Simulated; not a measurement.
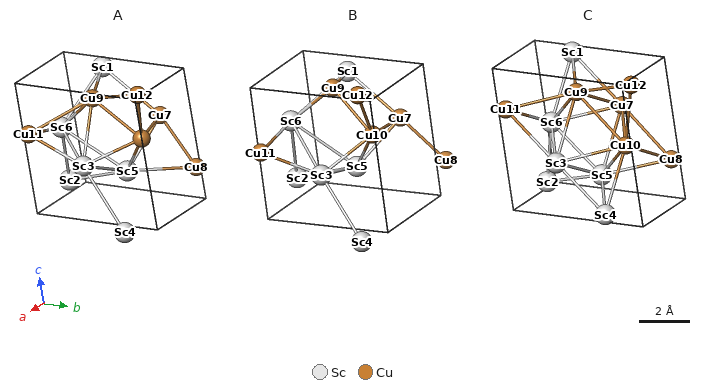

3 geometries from one relaxation of a crystal of ScCu (a generated structure, set up in P1) (coarse preliminary run), in shuffled order. A ball-and-stick model of the cell of the calculation, seen slightly off an axis.

Case: elements placed on the hcp lattice at random.

All numbers below come from an electronic-structure code, DFT PBE, scalar-relativistic, plane waves, PAW. Set-up: plane-wave cutoff 420 eV; k-point mesh 3 × 2 × 2; occupations gaussian; smearing width 0.1 eV; mesh shifted by (0, 0.5, 0.5); no spin polarisation; cell and atoms relaxed; force threshold 0.04 eV/Å; at most 50 steps.

> Put them in the order of the run, from the start to the converged end.

C, A, B. They are steps 0, 7, 17, at +218 meV per atom, +34.5 meV per atom relative to the last. The largest moves relative to the cell, 1.19 Å, are those of Cu11 and Cu12. Cu11 goes along [3 1 −3]. By element the largest moves are Cu 1.19 Å, Sc 1.09 Å. Cell: a 5.158 → 5.698 Å (+10.5 %), b 7.022 → 6.576 Å (−6.4 %), c 7.022 → 6.575 Å (−6.4 %), α 79.0° → 76.7°, β 68.5° → 70.7°, γ 68.5° → 70.8°. Volume −1.0 %. Among the contacts that change: Sc2–Cu11 2.953 → 4.554 Å, Sc1–Cu12 2.962 → 4.558 Å, Sc4–Cu10 2.935 → 4.478 Å, Sc2–Cu11 (another image) 4.173 → 2.630 Å. New bonds form, among them: Sc1–Cu12 (another periodic image) (4.14 → 2.63 Å), Sc1–Sc3 (4.18 → 3.41 Å), Sc1–Sc4 (4.20 → 3.29 Å), Sc2–Cu11 (another periodic image) (4.17 → 2.63 Å). Bonds break, among them: Sc1–Cu12 (2.96 → 4.56 Å), Sc2–Cu11 (2.95 → 4.55 Å), Sc3–Sc6 (3.00 → 4.54 Å), Sc4–Cu10 (2.94 → 4.48 Å). The space group stays P1 (No. 1). Over 14 accepted moves (17 points after the start) the energy falls by 218 meV per atom. Largest force component: 1.6 eV/Å at the start, 0.012 eV/Å at the end. Pressure: −2.15 GPa at the start and 0.02 GPa at the end. The line search rejected the trial step at point 6 of the run. The SCF was repeated twice at an unchanged geometry on a basis and grid sized afresh for the cell, which shifted the energy by 1.7 meV per atom at most.

Limits of the set-up: the k-point mesh is coarse for a cell with partly filled bands.

The PBE cell relaxation behind this (12 atoms in its input) took 2.6 min on 4 threads of Intel Xeon Platinum 8259CL (Skylake/Cascade Lake), with a peak memory of 0.87 GiB. Command: `dft run input.yaml --threads 4 --pin off --max-ram 9216MiB --backend cpu --events-out ev --progress --plain --runs-dir out`. The host was shared with other jobs. The program was a development build.
